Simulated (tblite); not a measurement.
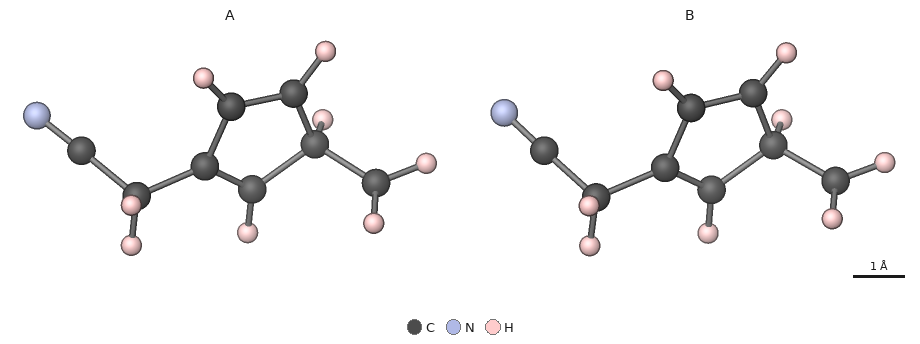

Two geometries of C8H8N (multiplicity 2), drawn at one scale. One is the start of a relaxation, the other its converged end. Style: ball-and-stick. Shown from a free direction.

The calculation used GFN2-xTB geometry optimisation, gas phase (tblite 0.8.0). 

### Which geometry has the lower energy?

Structure B is the relaxed one. The N atom moves most after the best rigid fit: 0.15 Å. Largest moves by element: N 0.15 Å, H 0.10 Å, C 0.06 Å. Among the contacts that change: C–C 1.476 → 1.443 Å, C–N 1.170 → 1.143 Å, C–H 1.097 → 1.072 Å, C–C 1.495 → 1.515 Å. Bond angles that change, for instance: C–C–C 112.8° → 109.7°, C–C–H 125.4° → 128.1°, C–C–H 121.7° → 119.3°. Over 39 geometry steps the energy falls by 0.125 eV. The run took 0.71 s on 1 thread of Intel(R) Xeon(R) Processor @ 2.50GHz, on a shared host.
